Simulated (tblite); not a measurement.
## C4H9FS: geometry relaxation

C4H9FS, SMILES FCCCCS, computed with GFN2-xTB geometry optimisation, gas phase (tblite 0.8.0).

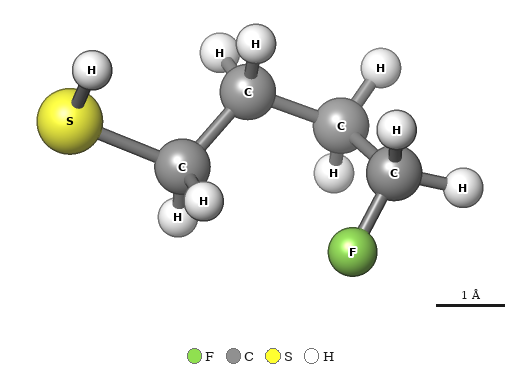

The structure as given in the input (ball-and-stick view, seen at a tilt). Bond lengths as drawn: C–C 1.51 to 1.54 Å, C–F 1.35 Å, C–H 1.09 to 1.11 Å, C–S 1.81 Å and H–S 1.35 Å.

**Input**
```
{"job": {"xc": "GFN2-xTB", "basis": "xTB", "kind": "relax"}, "charge": 0, "multiplicity": 1}
F     -1.500900     0.758700    -1.590000
C     -1.713000     0.771300    -0.255300
C     -0.993000    -0.430800     0.378000
C      0.526600    -0.325400     0.320600
C      1.095500    -0.360800    -1.080600
S      2.907300    -0.445500    -1.039700
H     -2.785700     0.713800    -0.074900
H     -1.328600     1.718700     0.158600
H     -1.306000    -0.514300     1.424300
H     -1.326100    -1.344200    -0.131300
H      0.844700     0.578200     0.845500
H      0.922200    -1.183800     0.903300
H      0.721300    -1.228600    -1.627500
H      0.827100     0.541500    -1.645300
H      3.104100     0.759200    -0.459500
```

The first line tells a small driver script what to run in tblite; the rest is the geometry in Å.

Launched with:
```bash
OMP_NUM_THREADS=1 python <driver script> task.json out
```

**The program's output**
```
step      E/eV     max force
  0    -574.91822    1.107
  1    -574.95083    0.281
  2    -574.95715    0.243
  3    -574.96287    0.176
  4    -574.96599    0.158
  5    -574.96836    0.092
  6    -574.96943    0.077
  7    -574.97023    0.090
  8    -574.97092    0.082
  9    -574.97157    0.062
 10    -574.97205    0.057
 11    -574.97244    0.054
 12    -574.97282    0.055
 13    -574.97324    0.048
 14    -574.97363    0.050
 15    -574.97393    0.045
 16    -574.97417    0.048
 17    -574.97439    0.048
 18    -574.97462    0.049
 19    -574.97485    0.045
 20    -574.97506    0.037
 21    -574.97506    0.037
 22    -574.97516    0.030
 23    -574.97535    0.023
 24    -574.97539    0.021
 25    -574.97551    0.020
 26    -574.97557    0.021
 27    -574.97565    0.022
 28    -574.97571    0.020
 29    -574.97578    0.020
 30    -574.97583    0.022
 31    -574.97589    0.024
 32    -574.97594    0.023
 33    -574.97599    0.016
 34    -574.97603    0.016
 35    -574.97607    0.015
 36    -574.97611    0.017
 37    -574.97615    0.017
 38    -574.97619    0.016
 39    -574.97622    0.013
 40    -574.97625    0.013
 41    -574.97627    0.012
 42    -574.97630    0.012
 43    -574.97632    0.010
 44    -574.97633    0.008
 45    -574.97634    0.006
 46    -574.97635    0.007
 47    -574.97635    0.007
 48    -574.97636    0.008
 49    -574.97637    0.007
 50    -574.97638    0.006
 51    -574.97638    0.006
 52    -574.97639    0.006
 53    -574.97639    0.006
 54    -574.97640    0.005
 55    -574.97640    0.005
 56    -574.97640    0.005
 57    -574.97641    0.006
 58    -574.97642    0.008
 59    -574.97642    0.007
 60    -574.97643    0.005
 61    -574.97644    0.006
 62    -574.97644    0.006
 63    -574.97645    0.009
 64    -574.97646    0.009
 65    -574.97647    0.006
 66    -574.97648    0.007
 67    -574.97648    0.006
 68    -574.97649    0.007
 69    -574.97650    0.007
 70    -574.97651    0.007
 71    -574.97651    0.008
 72    -574.97652    0.008
 73    -574.97653    0.006
 74    -574.97653    0.004
```

**Trajectory as extended XYZ (Å, eV, eV/Å), 12 frames, from step=0 to step=74**
```
15
Properties=species:S:1:pos:R:3:forces:R:3 step=0 energy=-574.91822
F    -1.5009    0.7587   -1.5900   -0.1400   0.2480  -0.6630
C    -1.7130    0.7713   -0.2553    0.4190  -0.3130   0.9760
C    -0.9930   -0.4308    0.3780   -0.4270   0.0330  -0.0060
C     0.5266   -0.3254    0.3206    0.0610  -0.5410   0.7200
C     1.0955   -0.3608   -1.0806   -0.3200   0.4380  -0.2010
S     2.9073   -0.4455   -1.0397    0.2940   0.1620   0.0670
H    -2.7857    0.7138   -0.0749   -0.1910  -0.0180  -0.0970
H    -1.3286    1.7187    0.1586   -0.0150  -0.1390  -0.2220
H    -1.3060   -0.5143    1.4243    0.0250   0.1000  -0.1160
H    -1.3261   -1.3442   -0.1313    0.0790   0.1740  -0.0060
H     0.8447    0.5782    0.8455    0.0350   0.0870  -0.0810
H     0.9222   -1.1838    0.9033   -0.0200   0.3410  -0.3320
H     0.7213   -1.2286   -1.6275    0.2420   0.0080   0.0440
H     0.8271    0.5415   -1.6453    0.0600  -0.2280   0.0850
H     3.1041    0.7592   -0.4595   -0.1010  -0.3510  -0.1680
15
Properties=species:S:1:pos:R:3:forces:R:3 step=6 energy=-574.96943
F    -1.5298    0.7880   -1.6010   -0.0300  -0.0100  -0.0700
C    -1.7076    0.7592   -0.2390   -0.0060   0.0220   0.0080
C    -1.0018   -0.4360    0.3855   -0.0010   0.0200  -0.0460
C     0.5235   -0.3332    0.3424    0.0290  -0.0060  -0.0060
C     1.0882   -0.3467   -1.0699    0.0210  -0.0040  -0.0390
S     2.9123   -0.4492   -1.0451    0.0010   0.0080  -0.0010
H    -2.7888    0.7089   -0.0816   -0.0350  -0.0050   0.0610
H    -1.3187    1.7084    0.1419    0.0190   0.0200   0.0370
H    -1.3186   -0.5065    1.4288   -0.0270  -0.0020  -0.0700
H    -1.3242   -1.3378   -0.1388    0.0100  -0.0150   0.0250
H     0.8441    0.5838    0.8441   -0.0190  -0.0030   0.0470
H     0.9409   -1.1818    0.8900    0.0170   0.0300   0.0130
H     0.7571   -1.2265   -1.6192    0.0080  -0.0440   0.0120
H     0.8216    0.5395   -1.6422   -0.0240   0.0050   0.0310
H     3.0975    0.7379   -0.4697    0.0370  -0.0150  -0.0030
15
Properties=species:S:1:pos:R:3:forces:R:3 step=13 energy=-574.97324
F    -1.5583    0.7961   -1.6079   -0.0100  -0.0050  -0.0300
C    -1.7103    0.7612   -0.2428   -0.0120   0.0140   0.0070
C    -0.9999   -0.4356    0.3726   -0.0090  -0.0060   0.0080
C     0.5255   -0.3313    0.3443    0.0310  -0.0080  -0.0010
C     1.0919   -0.3476   -1.0672    0.0390   0.0060  -0.0190
S     2.9180   -0.4495   -1.0521   -0.0390   0.0040  -0.0050
H    -2.7881    0.7112   -0.0610   -0.0300  -0.0020   0.0210
H    -1.3147    1.7069    0.1415    0.0240   0.0150  -0.0070
H    -1.3302   -0.5036    1.4095    0.0000  -0.0230   0.0420
H    -1.3187   -1.3423   -0.1437    0.0060  -0.0010  -0.0450
H     0.8375    0.5837    0.8548   -0.0030   0.0280  -0.0120
H     0.9480   -1.1744    0.8949   -0.0230  -0.0210   0.0240
H     0.7677   -1.2352   -1.6100   -0.0070   0.0090   0.0170
H     0.8121    0.5368   -1.6362    0.0130  -0.0180  -0.0070
H     3.1150    0.7315   -0.4704    0.0200   0.0090   0.0070
15
Properties=species:S:1:pos:R:3:forces:R:3 step=20 energy=-574.97506
F    -1.5852    0.7939   -1.6096   -0.0070  -0.0160   0.0190
C    -1.7157    0.7643   -0.2408    0.0130  -0.0060   0.0100
C    -1.0002   -0.4351    0.3666    0.0010  -0.0100  -0.0010
C     0.5262   -0.3285    0.3476    0.0040   0.0150  -0.0170
C     1.0960   -0.3483   -1.0630    0.0210  -0.0030  -0.0060
S     2.9219   -0.4470   -1.0574   -0.0200  -0.0190   0.0090
H    -2.7916    0.7167   -0.0398    0.0260   0.0260   0.0030
H    -1.3042    1.7085    0.1324   -0.0190   0.0010  -0.0070
H    -1.3322   -0.5195    1.4027   -0.0110  -0.0120   0.0010
H    -1.3100   -1.3359   -0.1657   -0.0110  -0.0050  -0.0180
H     0.8330    0.5912    0.8531    0.0060   0.0030   0.0100
H     0.9396   -1.1720    0.9066    0.0050   0.0290  -0.0160
H     0.7712   -1.2401   -1.5986    0.0110   0.0050  -0.0020
H     0.8126    0.5309   -1.6388   -0.0010  -0.0130   0.0140
H     3.1341    0.7289   -0.4692   -0.0170   0.0050   0.0010
15
Properties=species:S:1:pos:R:3:forces:R:3 step=26 energy=-574.97557
F    -1.5861    0.7893   -1.6078   -0.0030  -0.0020   0.0030
C    -1.7141    0.7640   -0.2389   -0.0110   0.0100  -0.0020
C    -1.0001   -0.4368    0.3664   -0.0050   0.0110  -0.0010
C     0.5261   -0.3262    0.3465    0.0040  -0.0070   0.0000
C     1.0969   -0.3486   -1.0634    0.0050   0.0000  -0.0050
S     2.9216   -0.4501   -1.0535   -0.0120  -0.0060   0.0040
H    -2.7892    0.7221   -0.0369   -0.0080  -0.0030   0.0090
H    -1.3057    1.7102    0.1317    0.0190  -0.0050  -0.0060
H    -1.3339   -0.5242    1.4017    0.0010  -0.0140   0.0020
H    -1.3116   -1.3355   -0.1698    0.0090   0.0090  -0.0050
H     0.8335    0.5928    0.8536   -0.0110   0.0050  -0.0120
H     0.9427   -1.1673    0.9045    0.0070  -0.0110   0.0130
H     0.7734   -1.2404   -1.5996   -0.0040   0.0010   0.0040
H     0.8128    0.5303   -1.6384    0.0090   0.0000  -0.0090
H     3.1292    0.7284   -0.4699   -0.0010   0.0110   0.0050
15
Properties=species:S:1:pos:R:3:forces:R:3 step=33 energy=-574.97599
F    -1.5922    0.7849   -1.6050   -0.0060  -0.0010  -0.0090
C    -1.7139    0.7651   -0.2355   -0.0020   0.0060  -0.0090
C    -1.0003   -0.4377    0.3663   -0.0080  -0.0010  -0.0110
C     0.5253   -0.3251    0.3455   -0.0020   0.0040   0.0050
C     1.0970   -0.3500   -1.0639   -0.0010  -0.0010  -0.0010
S     2.9204   -0.4527   -1.0452    0.0150  -0.0010  -0.0030
H    -2.7886    0.7282   -0.0287    0.0040   0.0030   0.0150
H    -1.2969    1.7104    0.1275    0.0040  -0.0010   0.0100
H    -1.3347   -0.5357    1.4006    0.0020   0.0010  -0.0070
H    -1.3091   -1.3314   -0.1790   -0.0030  -0.0140  -0.0010
H     0.8292    0.5973    0.8478    0.0030   0.0100   0.0050
H     0.9457   -1.1628    0.9066   -0.0040  -0.0010   0.0050
H     0.7720   -1.2415   -1.5993    0.0020  -0.0080   0.0010
H     0.8180    0.5283   -1.6420   -0.0070   0.0040  -0.0020
H     3.1238    0.7307   -0.4693    0.0030   0.0010   0.0020
15
Properties=species:S:1:pos:R:3:forces:R:3 step=40 energy=-574.97625
F    -1.6028    0.7847   -1.6055   -0.0090   0.0060   0.0040
C    -1.7139    0.7658   -0.2351    0.0010  -0.0020   0.0050
C    -1.0008   -0.4397    0.3614   -0.0030  -0.0040   0.0050
C     0.5246   -0.3231    0.3446   -0.0050  -0.0020   0.0060
C     1.0986   -0.3515   -1.0637   -0.0080  -0.0010   0.0040
S     2.9222   -0.4527   -1.0419    0.0120   0.0030  -0.0050
H    -2.7863    0.7352   -0.0165    0.0000   0.0020  -0.0060
H    -1.2879    1.7076    0.1269    0.0000   0.0030  -0.0060
H    -1.3356   -0.5422    1.3948   -0.0040   0.0030   0.0050
H    -1.3078   -1.3332   -0.1856    0.0020   0.0030  -0.0070
H     0.8250    0.6021    0.8445   -0.0010  -0.0020   0.0010
H     0.9440   -1.1579    0.9107    0.0070   0.0000  -0.0030
H     0.7738   -1.2446   -1.5965    0.0100  -0.0060  -0.0010
H     0.8186    0.5253   -1.6442   -0.0040   0.0000  -0.0010
H     3.1237    0.7323   -0.4678    0.0020  -0.0040  -0.0010
15
Properties=species:S:1:pos:R:3:forces:R:3 step=47 energy=-574.97635
F    -1.6099    0.7860   -1.6052    0.0020  -0.0020   0.0030
C    -1.7143    0.7667   -0.2342    0.0020  -0.0030   0.0030
C    -1.0015   -0.4406    0.3602    0.0040   0.0020  -0.0010
C     0.5242   -0.3232    0.3450   -0.0020  -0.0010   0.0000
C     1.0995   -0.3527   -1.0631   -0.0050   0.0000   0.0030
S     2.9236   -0.4512   -1.0427    0.0040   0.0050   0.0000
H    -2.7860    0.7388   -0.0119    0.0010   0.0010   0.0010
H    -1.2843    1.7078    0.1253   -0.0040   0.0010  -0.0020
H    -1.3378   -0.5447    1.3933    0.0020  -0.0020  -0.0060
H    -1.3072   -1.3327   -0.1901   -0.0020   0.0060   0.0010
H     0.8225    0.6032    0.8441    0.0020  -0.0050  -0.0020
H     0.9456   -1.1565    0.9120   -0.0040   0.0010  -0.0010
H     0.7788   -1.2480   -1.5949    0.0000  -0.0010   0.0020
H     0.8170    0.5225   -1.6449   -0.0020  -0.0030  -0.0030
H     3.1253    0.7326   -0.4668    0.0000   0.0000   0.0010
15
Properties=species:S:1:pos:R:3:forces:R:3 step=53 energy=-574.97639
F    -1.6121    0.7854   -1.6044    0.0000   0.0010  -0.0030
C    -1.7142    0.7677   -0.2333   -0.0010   0.0020  -0.0010
C    -1.0014   -0.4400    0.3595    0.0010  -0.0010   0.0000
C     0.5242   -0.3236    0.3450    0.0030   0.0000  -0.0020
C     1.0998   -0.3538   -1.0628    0.0030  -0.0010  -0.0010
S     2.9247   -0.4487   -1.0433   -0.0060   0.0010   0.0010
H    -2.7855    0.7405   -0.0090   -0.0020   0.0000   0.0000
H    -1.2841    1.7093    0.1241    0.0030   0.0010   0.0030
H    -1.3381   -0.5471    1.3918    0.0000   0.0010   0.0040
H    -1.3079   -1.3304   -0.1929    0.0010  -0.0020  -0.0020
H     0.8231    0.6026    0.8439    0.0010   0.0000   0.0010
H     0.9447   -1.1570    0.9124   -0.0020  -0.0010  -0.0010
H     0.7811   -1.2509   -1.5929    0.0020  -0.0010   0.0010
H     0.8151    0.5195   -1.6465    0.0000  -0.0030   0.0010
H     3.1261    0.7342   -0.4654   -0.0050   0.0020   0.0000
15
Properties=species:S:1:pos:R:3:forces:R:3 step=60 energy=-574.97643
F    -1.6137    0.7871   -1.6043    0.0020   0.0030   0.0020
C    -1.7140    0.7693   -0.2329    0.0010   0.0000   0.0010
C    -1.0011   -0.4391    0.3587   -0.0010  -0.0010   0.0000
C     0.5246   -0.3243    0.3447    0.0020  -0.0030   0.0000
C     1.1002   -0.3559   -1.0629    0.0020  -0.0010  -0.0030
S     2.9248   -0.4452   -1.0430    0.0040   0.0010   0.0020
H    -2.7852    0.7422   -0.0073    0.0030   0.0020   0.0000
H    -1.2825    1.7103    0.1245   -0.0010   0.0000  -0.0010
H    -1.3372   -0.5473    1.3911   -0.0040   0.0010  -0.0010
H    -1.3071   -1.3286   -0.1954   -0.0030  -0.0030   0.0030
H     0.8256    0.6009    0.8442   -0.0030   0.0010  -0.0020
H     0.9427   -1.1589    0.9117    0.0040  -0.0020   0.0030
H     0.7848   -1.2555   -1.5907   -0.0040  -0.0010  -0.0020
H     0.8127    0.5151   -1.6483   -0.0020   0.0000  -0.0030
H     3.1211    0.7379   -0.4639   -0.0010   0.0040   0.0010
15
Properties=species:S:1:pos:R:3:forces:R:3 step=67 energy=-574.97648
F    -1.6141    0.7913   -1.6038    0.0040  -0.0020   0.0040
C    -1.7123    0.7714   -0.2323    0.0000   0.0000   0.0010
C    -1.0008   -0.4391    0.3577   -0.0060   0.0020  -0.0010
C     0.5251   -0.3271    0.3438   -0.0060   0.0000   0.0020
C     1.1009   -0.3600   -1.0637   -0.0040   0.0000   0.0010
S     2.9259   -0.4389   -1.0413    0.0020  -0.0010  -0.0010
H    -2.7832    0.7457   -0.0050    0.0040   0.0000  -0.0020
H    -1.2797    1.7119    0.1255    0.0020  -0.0060   0.0010
H    -1.3384   -0.5470    1.3899    0.0040  -0.0010  -0.0010
H    -1.3086   -1.3279   -0.1965   -0.0030   0.0020   0.0010
H     0.8272    0.5980    0.8428   -0.0010   0.0020  -0.0010
H     0.9427   -1.1618    0.9116    0.0000   0.0000   0.0000
H     0.7888   -1.2621   -1.5891    0.0050  -0.0030  -0.0010
H     0.8093    0.5079   -1.6517   -0.0010   0.0030   0.0000
H     3.1130    0.7456   -0.4618    0.0010   0.0020  -0.0010
15
Properties=species:S:1:pos:R:3:forces:R:3 step=74 energy=-574.97653
F    -1.6113    0.7946   -1.6024    0.0010  -0.0010  -0.0010
C    -1.7101    0.7731   -0.2311    0.0000   0.0010   0.0000
C    -1.0020   -0.4397    0.3572   -0.0010  -0.0010   0.0000
C     0.5241   -0.3298    0.3426   -0.0010   0.0000   0.0010
C     1.1007   -0.3638   -1.0646    0.0010   0.0000   0.0030
S     2.9264   -0.4318   -1.0396    0.0010   0.0010  -0.0010
H    -2.7809    0.7501   -0.0040   -0.0020   0.0030  -0.0020
H    -1.2742    1.7114    0.1281    0.0000   0.0020   0.0020
H    -1.3385   -0.5474    1.3897    0.0010  -0.0020   0.0000
H    -1.3132   -1.3269   -0.1974    0.0030  -0.0020   0.0000
H     0.8265    0.5961    0.8402   -0.0010  -0.0020   0.0000
H     0.9413   -1.1639    0.9115   -0.0010   0.0010   0.0000
H     0.7957   -1.2697   -1.5878   -0.0010   0.0030   0.0010
H     0.8049    0.5012   -1.6550    0.0000  -0.0040  -0.0010
H     3.1061    0.7544   -0.4611    0.0000   0.0000  -0.0030
```

**Results in brief**

```tsv
quantity	value
outcome	converged
total energy	−574.9765 eV
hardware	1 CPU thread, shared host
peak memory	0.19 GiB
```

The GFN2-xTB geometry optimisation behind this (15 atoms in its input) took 0.33 s (wall time) on one thread of Arm Neoverse V1. The machine was shared, so the time is rough.
